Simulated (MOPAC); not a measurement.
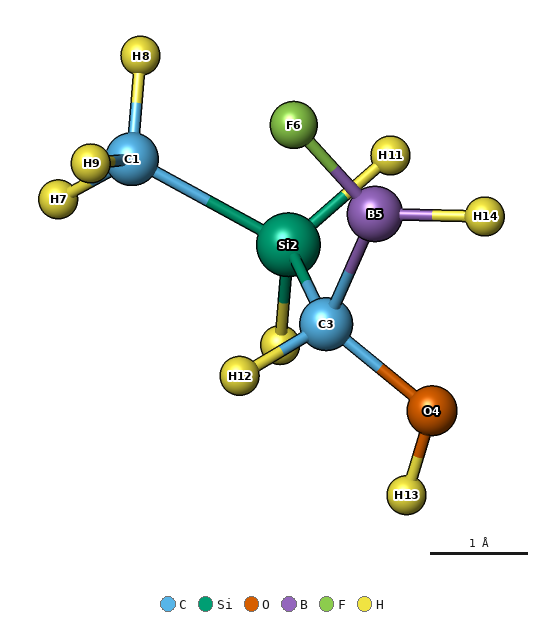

**Figure 1.** The structure as given in the input (ball-and-stick view, seen at a tilt; atoms are numbered from 1 in the order of the input).

**Ts check calculation, with input and output: C₂H₈BFOSi (part 1 of 4)**

The run: ts check calculation of C₂H₈BFOSi. Method and program: PM7, closed shell, dispersion built in (MOPAC 23.2.5).

The geometry was optimised with PM7.

**Input file (job.mop)**
```
PM7 FORCETS AUX(PRECISION=9) THREADS=1
C2H8BFOSi ts_check
C[SiH2]C(O)BF
C 0.000584 1 -0.000608 1 0.002769 1
Si 1.857039 1 -0.001733 1 -0.004833 1
C 2.483844 1 1.781723 1 0.000637 1
O 3.879751 1 1.910407 1 0.228513 1
B 2.306469 1 2.348600 1 -1.479047 1
F 1.093852 1 2.573342 1 -1.969013 1
H -0.419551 1 -0.461230 1 0.914783 1
H -0.423018 1 -0.556021 1 -0.854620 1
H -0.421199 1 1.020891 1 -0.055755 1
H 2.354073 1 -0.657132 1 1.195649 1
H 2.360750 1 -0.716902 1 -1.168978 1
H 1.930102 1 2.398450 1 0.756542 1
H 4.095672 1 1.851697 1 1.184586 1
H 3.290946 1 2.593886 1 -2.107976 1
```

Command:
```bash
mopac job.mop
```

**What the program printed**
```
MOPAC v23.2.5
PM7 CALCULATION RESULTS

 *  PM7        - The PM7 Hamiltonian to be used
 *  FORCETS    - VERIFY THAT TRANSITION STATE IS GENUINE
 *  THREADS=1  - MULTI-THREADING NOT USED
 *  AUX        - OUTPUT AUXILIARY INFORMATION
PM7 FORCETS AUX(PRECISION=9) THREADS=1
 C2H8BFOSi ts_check
 C[SiH2]C(O)BF
   ATOM   CHEMICAL          X               Y               Z
  NUMBER   SYMBOL      (ANGSTROMS)     (ANGSTROMS)     (ANGSTROMS)

     1       C          0.00058400  *  -0.00060800  *   0.00276900  *
     2      Si          1.85703900  *  -0.00173300  *  -0.00483300  *
     3       C          2.48384400  *   1.78172300  *   0.00063700  *
     4       O          3.87975100  *   1.91040700  *   0.22851300  *
     5       B          2.30646900  *   2.34860000  *  -1.47904700  *
     6       F          1.09385200  *   2.57334200  *  -1.96901300  *
     7       H         -0.41955100  *  -0.46123000  *   0.91478300  *
     8       H         -0.42301800  *  -0.55602100  *  -0.85462000  *
     9       H         -0.42119900  *   1.02089100  *  -0.05575500  *
    10       H          2.35407300  *  -0.65713200  *   1.19564900  *
    11       H          2.36075000  *  -0.71690200  *  -1.16897800  *
    12       H          1.93010200  *   2.39845000  *   0.75654200  *
    13       H          4.09567200  *   1.85169700  *   1.18458600  *
    14       H          3.29094600  *   2.59388600  *  -2.10797600  *

          CARTESIAN COORDINATES

    NO.       ATOM           X           Y           Z

     1         C          0.0006     -0.0006      0.0028
     2        Si          1.8570     -0.0017     -0.0048
     3         C          2.4838      1.7817      0.0006
     4         O          3.8798      1.9104      0.2285
     5         B          2.3065      2.3486     -1.4790
     6         F          1.0939      2.5733     -1.9690
     7         H         -0.4196     -0.4612      0.9148
     8         H         -0.4230     -0.5560     -0.8546
     9         H         -0.4212      1.0209     -0.0558
    10         H          2.3541     -0.6571      1.1956
    11         H          2.3607     -0.7169     -1.1690
    12         H          1.9301      2.3984      0.7565
    13         H          4.0957      1.8517      1.1846
    14         H          3.2909      2.5939     -2.1080

           Empirical Formula: C2 H8 O Si B F  =    14 atoms

      MOLECULAR POINT GROUP   :   C1

      RHF CALCULATION, NO. OF DOUBLY OCCUPIED LEVELS = 18

          HEAT OF FORMATION =    -141.856057 KCALS/MOLE
 DIPOLE           X         Y         Z       TOTAL
 POINT-CHG.     0.351    -0.882     1.279     1.593
 HYBRID        -1.008     0.548     0.466     1.239
 SUM           -0.657    -0.335     1.746     1.895

          GRADIENT NORM =   0.10274

          ORIENTATION OF MOLECULE IN FORCE CALCULATION

    NO.       ATOM         X         Y         Z

     1          C       0.0006   -0.0006    0.0028
     2         Si       1.8570   -0.0017   -0.0048
     3          C       2.4838    1.7817    0.0006
     4          O       3.8798    1.9104    0.2285
     5          B       2.3065    2.3486   -1.4790
     6          F       1.0939    2.5733   -1.9690
     7          H      -0.4196   -0.4612    0.9148
     8          H      -0.4230   -0.5560   -0.8546
     9          H      -0.4212    1.0209   -0.0558
    10          H       2.3541   -0.6571    1.1956
    11          H       2.3607   -0.7169   -1.1690
    12          H       1.9301    2.3984    0.7565
    13          H       4.0957    1.8517    1.1846
    14          H       3.2909    2.5939   -2.1080

    FIRST DERIVATIVES WILL BE USED IN THE CALCULATION OF SECOND DERIVATIVES

          ESTIMATED TIME TO COMPLETE CALCULATION =        0.98 SECONDS
 STEP:   1 TIME =     0.02 SECS, INTEGRAL =      0.02 TIME LEFT: 172799.97
 STEP:   2 TIME =     0.01 SECS, INTEGRAL =      0.03 TIME LEFT: 172799.96
 STEP:   3 TIME =     0.02 SECS, INTEGRAL =      0.04 TIME LEFT: 172799.95
 STEP:   4 TIME =     0.01 SECS, INTEGRAL =      0.05 TIME LEFT: 172799.93
 STEP:   5 TIME =     0.02 SECS, INTEGRAL =      0.07 TIME LEFT: 172799.92
 STEP:   6 TIME =     0.01 SECS, INTEGRAL =      0.08 TIME LEFT: 172799.91
 STEP:   7 TIME =     0.01 SECS, INTEGRAL =      0.09 TIME LEFT: 172799.89
 STEP:   8 TIME =     0.02 SECS, INTEGRAL =      0.11 TIME LEFT: 172799.88
 STEP:   9 TIME =     0.02 SECS, INTEGRAL =      0.12 TIME LEFT: 172799.86
 STEP:  10 TIME =     0.01 SECS, INTEGRAL =      0.14 TIME LEFT: 172799.85
 STEP:  11 TIME =     0.01 SECS, INTEGRAL =      0.15 TIME LEFT: 172799.84
 STEP:  12 TIME =     0.01 SECS, INTEGRAL =      0.16 TIME LEFT: 172799.83
 STEP:  13 TIME =     0.01 SECS, INTEGRAL =      0.17 TIME LEFT: 172799.82
 STEP:  14 TIME =     0.02 SECS, INTEGRAL =      0.19 TIME LEFT: 172799.80
 STEP:  15 TIME =     0.01 SECS, INTEGRAL =      0.20 TIME LEFT: 172799.79
 STEP:  16 TIME =     0.01 SECS, INTEGRAL =      0.21 TIME LEFT: 172799.78
 STEP:  17 TIME =     0.02 SECS, INTEGRAL =      0.23 TIME LEFT: 172799.76
 STEP:  18 TIME =     0.01 SECS, INTEGRAL =      0.24 TIME LEFT: 172799.75
 STEP:  19 TIME =     0.01 SECS, INTEGRAL =      0.25 TIME LEFT: 172799.74
 STEP:  20 TIME =     0.01 SECS, INTEGRAL =      0.26 TIME LEFT: 172799.73
 STEP:  21 TIME =     0.01 SECS, INTEGRAL =      0.27 TIME LEFT: 172799.72
 STEP:  22 TIME =     0.01 SECS, INTEGRAL =      0.28 TIME LEFT: 172799.71
 STEP:  23 TIME =     0.01 SECS, INTEGRAL =      0.29 TIME LEFT: 172799.70
 STEP:  24 TIME =     0.01 SECS, INTEGRAL =      0.30 TIME LEFT: 172799.68
 STEP:  25 TIME =     0.01 SECS, INTEGRAL =      0.31 TIME LEFT: 172799.68
 STEP:  26 TIME =     0.01 SECS, INTEGRAL =      0.32 TIME LEFT: 172799.66
 STEP:  27 TIME =     0.01 SECS, INTEGRAL =      0.34 TIME LEFT: 172799.65
 STEP:  28 TIME =     0.01 SECS, INTEGRAL =      0.35 TIME LEFT: 172799.64
 STEP:  29 TIME =     0.01 SECS, INTEGRAL =      0.36 TIME LEFT: 172799.63
 STEP:  30 TIME =     0.01 SECS, INTEGRAL =      0.37 TIME LEFT: 172799.62
 STEP:  31 TIME =     0.01 SECS, INTEGRAL =      0.38 TIME LEFT: 172799.61
 STEP:  32 TIME =     0.01 SECS, INTEGRAL =      0.39 TIME LEFT: 172799.59
 STEP:  33 TIME =     0.01 SECS, INTEGRAL =      0.41 TIME LEFT: 172799.58
 STEP:  34 TIME =     0.01 SECS, INTEGRAL =      0.42 TIME LEFT: 172799.57
 STEP:  35 TIME =     0.02 SECS, INTEGRAL =      0.43 TIME LEFT: 172799.55
 STEP:  36 TIME =     0.01 SECS, INTEGRAL =      0.45 TIME LEFT: 172799.54
 STEP:  37 TIME =     0.02 SECS, INTEGRAL =      0.46 TIME LEFT: 172799.53
 STEP:  38 TIME =     0.01 SECS, INTEGRAL =      0.47 TIME LEFT: 172799.52
 STEP:  39 TIME =     0.01 SECS, INTEGRAL =      0.48 TIME LEFT: 172799.50
 STEP:  40 TIME =     0.01 SECS, INTEGRAL =      0.50 TIME LEFT: 172799.49
 STEP:  41 TIME =     0.01 SECS, INTEGRAL =      0.51 TIME LEFT: 172799.48
 STEP:  42 TIME =     0.01 SECS, INTEGRAL =      0.52 TIME LEFT: 172799.47

(To convert to Hartree/Bohr^2, multiply by (10^(-21) x N x a0^2)/(4.184 x 627.51) =  0.0642)

           FORCE MATRIX IN MILLIDYNES/ANGSTROM

                  C  1      Si  2       C  3       O  4       B  5       F  6
 ------------------------------------------------------------------------------
     C    1   9.597917
    Si    2   2.026622   8.261654
     C    3   0.253124   1.771228   9.772561
     O    4   0.061942   0.562281   4.266791   7.945850
     B    5   0.075698   0.366279   2.474227   0.626440   9.727845
     F    6   0.058045   0.069538   0.550293   0.067408   5.500331   6.259832
     H    7   3.434995   0.485549   0.020127   0.007224   0.009012   0.004612
     H    8   3.429233   0.486318   0.020828   0.007162   0.018165   0.012395
     H    9   3.411331   0.481738   0.018245   0.013552   0.031890   0.018935
     H   10   0.218556   2.903349   0.223516   0.039278   0.019761   0.004324
     H   11   0.211753   2.901875   0.206981   0.023619   0.028523   0.006639
     H   12   0.030798   0.477065   3.164082   0.721661   0.450517   0.025239
     H   13   0.024240   0.113191   0.961074   4.030118   0.100362   0.015560
     H   14   0.005932   0.044078   0.330168   0.020377   3.321345   0.519403

                  H  7       H  8       H  9       H 10       H 11       H 12
 ------------------------------------------------------------------------------
     H    7   4.085713
     H    8   0.465860   4.079497
     H    9   0.466176   0.465251   4.066228
     H   10   0.012238   0.010257   0.011392   3.094074
     H   11   0.012187   0.011783   0.009279   0.166762   3.086447
     H   12   0.004725   0.002936   0.011471   0.014662   0.026628   3.960994
     H   13   0.003331   0.002244   0.004816   0.008189   0.003329   0.067321
     H   14   0.000673   0.001062   0.001614   0.001969   0.003802   0.027866

                  H 13       H 14
 ------------------------------
     H   13   4.554441
     H   14   0.005829   3.825817

          MOLECULAR WEIGHT =  105.98

          ROTATIONAL CONSTANTS IN CM(-1)

          A =    0.09830939   B =    0.07797048   C =    0.04781000

           PRINCIPAL MOMENTS OF INERTIA IN UNITS OF 10**(-40)*GRAM-CM**2

          A =      284.7414   B =      359.0173   C =      585.4999

          HEAT OF FORMATION =    -141.856057 KCALS/MOLE

          ZERO POINT ENERGY      58.375 KCAL/MOL

         NOTE: SYSTEM IS NOT A GROUND STATE, THEREFORE ZERO POINT
         ENERGY IS NOT MEANINGFULL. ZERO POINT ENERGY PRINTED
         DOES NOT INCLUDE THE  5 IMAGINARY FREQUENCIES

                         Atoms used in the FORCETS calculation

             1     C   0.00058400 +1  -0.00060800 +1   0.00276900 +1
             2    Si   1.85703900 +1  -0.00173300 +1  -0.00483300 +1
             3     C   2.48384400 +1   1.78172300 +1   0.00063700 +1
             4     O   3.87975100 +1   1.91040700 +1   0.22851300 +1
             5     B   2.30646900 +1   2.34860000 +1  -1.47904700 +1
             6     F   1.09385200 +1   2.57334200 +1  -1.96901300 +1
             7     H  -0.41955100 +1  -0.46123000 +1   0.91478300 +1
             8     H  -0.42301800 +1  -0.55602100 +1  -0.85462000 +1
             9     H  -0.42119900 +1   1.02089100 +1  -0.05575500 +1
            10     H   2.35407300 +1  -0.65713200 +1   1.19564900 +1
            11     H   2.36075000 +1  -0.71690200 +1  -1.16897800 +1
            12     H   1.93010200 +1   2.39845000 +1   0.75654200 +1
            13     H   4.09567200 +1   1.85169700 +1   1.18458600 +1
            14     H   3.29094600 +1   2.59388600 +1  -2.10797600 +1

           NORMAL COORDINATE ANALYSIS (Total motion = 1 Angstrom)

   Root No.       1         2         3         4         5         6         7         8

                 1 A       2 A       3 A       4 A       5 A       6 A       7 A       8 A

                -133.1     -10.8      -7.7      -5.2      -0.6       4.2       7.4      56.3

           1    0.0012    0.0029    0.0393   -0.0050    0.0622   -0.0505   -0.0021   -0.0042
           2    0.0068    0.0038   -0.0363   -0.0509    0.0243    0.0923    0.0032    0.0070
           3   -0.0109    0.0451    0.0349   -0.0023    0.0183    0.0382    0.0989    0.0715
           4    0.0015    0.0025    0.0392   -0.0049    0.0622   -0.0505   -0.0022   -0.0045
           5    0.0010   -0.0267    0.0196   -0.0288    0.0230    0.0537   -0.0069   -0.0009
           6    0.0132   -0.0302   -0.0046    0.0225    0.0211    0.0261    0.0732   -0.0401
           7    0.0030    0.0318   -0.0149   -0.0266    0.0634   -0.0132    0.0074   -0.0101
           8    0.0005   -0.0371    0.0387   -0.0213    0.0226    0.0406   -0.0101    0.0016
           9   -0.0038   -0.0042   -0.0031    0.0717    0.0241    0.0197    0.0082    0.0007
          10    0.0034    0.0417   -0.0149   -0.0318    0.0629   -0.0090    0.0111   -0.0169
          11    0.0005   -0.0649    0.0789   -0.0086    0.0209    0.0117   -0.0107    0.0106
          12   -0.0072   -0.0492   -0.0257    0.0963    0.0283    0.0106   -0.0140    0.0334
          13   -0.0029   -0.0107   -0.0572   -0.0105    0.0683   -0.0108   -0.0085    0.0154
          14   -0.0050    0.0043    0.0428    0.0087    0.0236    0.0422   -0.0561    0.0139
          15   -0.0047    0.0167    0.0036    0.0813    0.0239    0.0200   -0.0076    0.0027
          16   -0.0054   -0.0242   -0.0724   -0.0056    0.0701   -0.0092   -0.0136    0.0223
          17   -0.0053    0.0357    0.0078    0.0029    0.0241    0.0668   -0.0649   -0.0230
          18    0.0017    0.0645    0.0252    0.0665    0.0199    0.0275    0.0010   -0.0315
          19   -0.0126    0.0323    0.0726   -0.0119    0.0605   -0.0541    0.0080    0.0479
          20   -0.2329   -0.0110   -0.0527   -0.0775    0.0258    0.1038    0.0404   -0.0458
          21   -0.1382    0.0512    0.0420   -0.0190    0.0183    0.0423    0.1223    0.0687
          22    0.0084   -0.0411    0.0377    0.0130    0.0631   -0.0675   -0.0168   -0.0586
          23    0.2365    0.0312   -0.0455   -0.0353    0.0234    0.0984   -0.0275    0.0614
          24   -0.1634    0.0491    0.0417   -0.0213    0.0184    0.0427    0.1260    0.0631
          25    0.0090    0.0175    0.0075   -0.0161    0.0629   -0.0297    0.0024    0.0001
          26    0.0251    0.0122   -0.0487   -0.0544    0.0245    0.1008    0.0032    0.0136
          27    0.2557    0.0865    0.0481    0.0164    0.0162    0.0377    0.0654    0.1571
          28   -0.0165    0.0405    0.0847   -0.0132    0.0599   -0.0564    0.0109    0.0657
          29    0.0277   -0.0696    0.0247   -0.0503    0.0213    0.0448    0.0282   -0.0513
          30    0.0354   -0.0694   -0.0207    0.0143    0.0211    0.0238    0.0870   -0.0967
          31    0.0175   -0.0566    0.0360    0.0193    0.0635   -0.0731   -0.0223   -0.0745
          32   -0.0252   -0.0016    0.0446    0.0037    0.0241    0.0416   -0.0462    0.0463
          33    0.0366   -0.0713   -0.0213    0.0130    0.0210    0.0238    0.0887   -0.0995
          34    0.0055    0.0680   -0.0209   -0.0460    0.0617    0.0045    0.0206   -0.0310
          35    0.0051   -0.0482    0.0167   -0.0448    0.0226    0.0532    0.0171   -0.0124
          36   -0.0052    0.0314    0.0103    0.0767    0.0228    0.0224   -0.0045   -0.0032
          37    0.0052    0.0743    0.0025   -0.0454    0.0597   -0.0042    0.0228   -0.0363
          38    0.0056   -0.0983    0.0828   -0.0303    0.0226    0.0086    0.0211   -0.0108
          39   -0.0072   -0.0586   -0.0294    0.0980    0.0292    0.0093   -0.0146    0.0365
          40   -0.0060   -0.0288   -0.0754   -0.0036    0.0705   -0.0096   -0.0153    0.0262
          41   -0.0084    0.0049    0.0779    0.0357    0.0239    0.0208   -0.0813    0.0517
          42   -0.0106   -0.0113   -0.0112    0.1026    0.0274    0.0134   -0.0280    0.0345

   Root No.       9        10        11        12        13        14        15        16

                 9 A      10 A      11 A      12 A      13 A      14 A      15 A      16 A

                  96.1     157.5     204.6     224.0     302.0     315.6     415.8     528.0
```

Time and hardware: the MOPAC run behind this (14 atoms in its input) took 0.62 s of wall time on one thread of Arm Neoverse N1. The host was shared, so the time is rough.
